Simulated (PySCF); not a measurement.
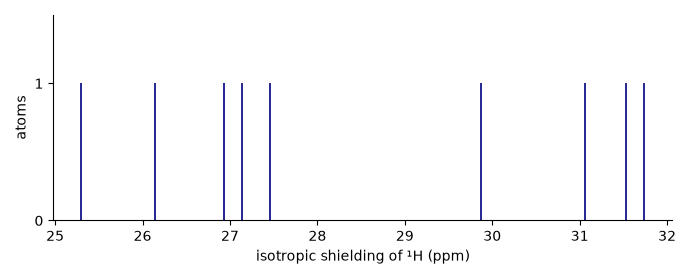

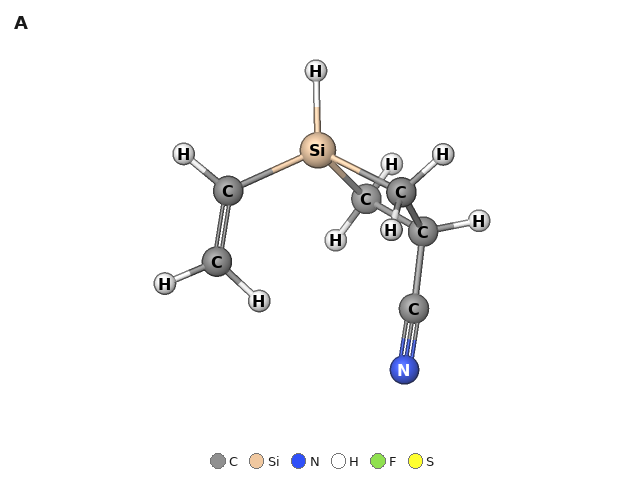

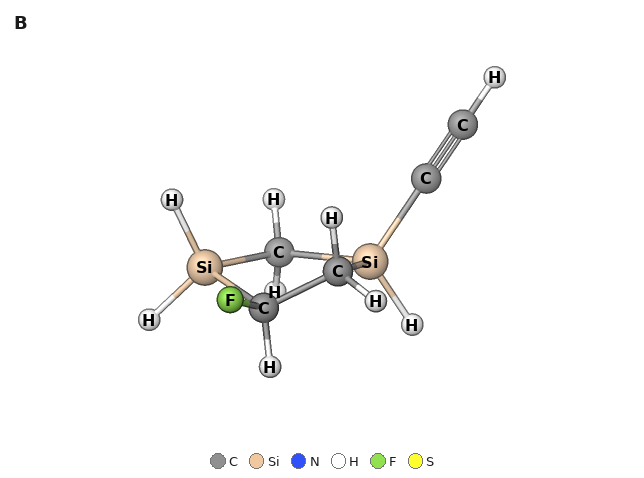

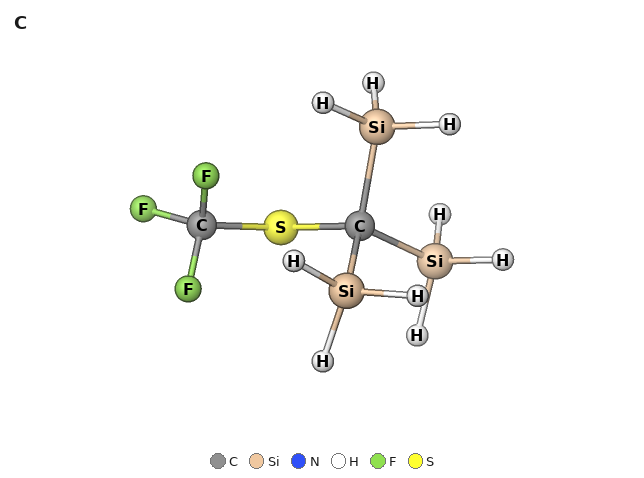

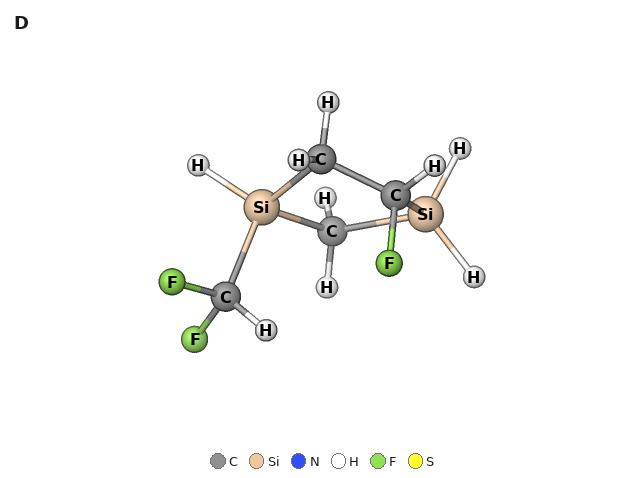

The sticks are computed shieldings of one of the molecules, for one fixed geometry (GFN2-xTB) with near-equal lines merged to their mean. Low shielding means a high chemical shift. Method: GIAO PBE0/pcSseg-1 NMR shielding, non-relativistic, gas phase (PySCF 2.14.0).

> Which molecule gives this pattern?

D, `FC(F)[Si@@H]1C[SiH2][C@H](F)C1`. Its 9 H atoms give lines at 25.30, 26.15, 26.93, 27.13, 27.45, 29.87, 31.06, 31.53, 31.74 ppm.

The geometry is semi-empirical. Around Si such bond lengths and angles can be off by a tenth of an ångström or more and by several degrees, and values that hang on the shape move with them.

Cost: 4 timed runs behind this (PBE0/pcSseg-1 NMR shielding; inputs of 17 to 18 atoms) took 51 s to 1.8 min of wall time each, on one thread of Arm Neoverse N1. The hosts were shared with other jobs, which can slow a run.
